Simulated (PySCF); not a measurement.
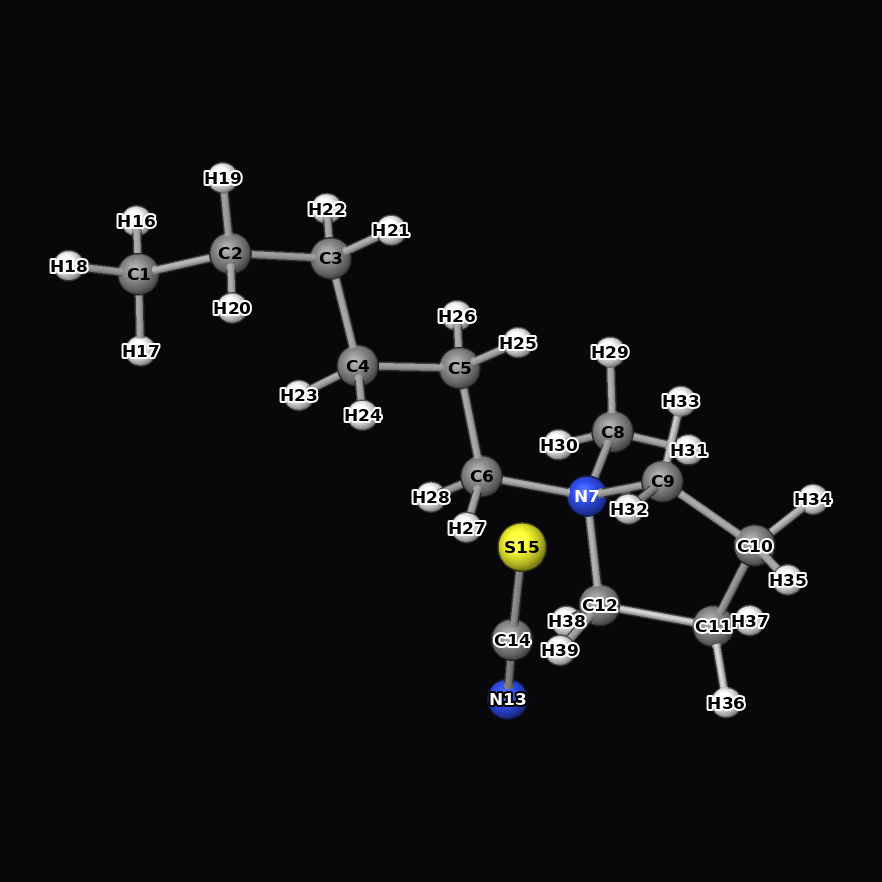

The questions are on IAO charges. The geometry was computed by an optimisation with GFN2-xTB. No frequency run is at hand to confirm it as a minimum. Method: CAM-B3LYP/6-31G*, gas phase (PySCF 2.14.0).

Q: Which atom carries the highest charge (most positive or least negative)?

A: H39 (0.20 e).

Q: And the lowest?

A: N13 (−0.45 e).

List the IAO charges.

| atom | value (e) |
| --- | --- |
| C1 | −0.40 |
| C2 | −0.23 |
| C3 | −0.23 |
| C4 | −0.23 |
| C5 | −0.24 |
| C6 | −0.15 |
| N7 | 0.08 |
| C8 | −0.30 |
| C9 | −0.16 |
| C10 | −0.26 |
| C11 | −0.26 |
| C12 | −0.18 |
| N13 | −0.45 |
| C14 | −0.04 |
| S15 | −0.37 |
| H16 | 0.12 |
| H17 | 0.13 |
| H18 | 0.14 |
| H19 | 0.12 |
| H20 | 0.13 |
| H21 | 0.12 |
| H22 | 0.11 |
| H23 | 0.11 |
| H24 | 0.15 |
| H25 | 0.13 |
| H26 | 0.11 |
| H27 | 0.18 |
| H28 | 0.14 |
| H29 | 0.16 |
| H30 | 0.16 |
| H31 | 0.16 |
| H32 | 0.18 |
| H33 | 0.14 |
| H34 | 0.13 |
| H35 | 0.16 |
| H36 | 0.16 |
| H37 | 0.13 |
| H38 | 0.14 |
| H39 | 0.20 |

Time and hardware: the PySCF run behind this (39 atoms in its input) needed 75 s on one thread of Arm Neoverse V1, with a peak memory of 0.65 GiB. The host was shared with other jobs, which can slow a run.
